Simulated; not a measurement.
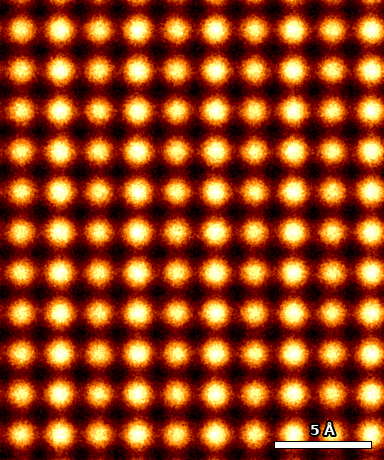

HAADF-like image of ThSiAu (P-6m2, No. 187). Simulated incoherent Z contrast: every atom adds Z^1.7 spread by a probe of 1.30 Å full width; channelling and multiple scattering are left out. The probe carries 25 % of its weight in a tail 2.5 times as wide. Shot noise was added. Structure: the geometry relaxed at fixed volume with DFT PBEsol, scalar-relativistic, plane waves, PAW.

```
Th Au Si
1.0
     4.26898    0.00000    0.00000
    -2.13449    3.69704    0.00000
     0.00000    0.00000    4.10397
Th Au Si
1 1 1
Direct
  0.00000 0.00000 0.00000
  0.66667 0.33333 0.50000
  0.33333 0.66667 0.50000
```

Along which zone axis is the crystal seen: [210], [101], [201] or [102]? (Directions equivalent by symmetry count as one.)

[210]. The projected cells are 2.13 × 4.10 Å, 90° for [210]; 2.96 × 3.98 Å, 112° for [101]; 1.85 × 3.81 Å, 104° for [201]; 1.89 × 3.70 Å, 90° for [102], and the image repeats as the [210] one does.

Run time: the PBEsol fixed-volume relaxation behind this (3 atoms in its input) took 12 s (wall time) on 4 threads (processor not recorded). Command: `dft run input.yaml --threads 4 --pin off --max-ram 4096MiB --backend cpu --events-out ev --progress --plain --runs-dir out`. The program was a development build.
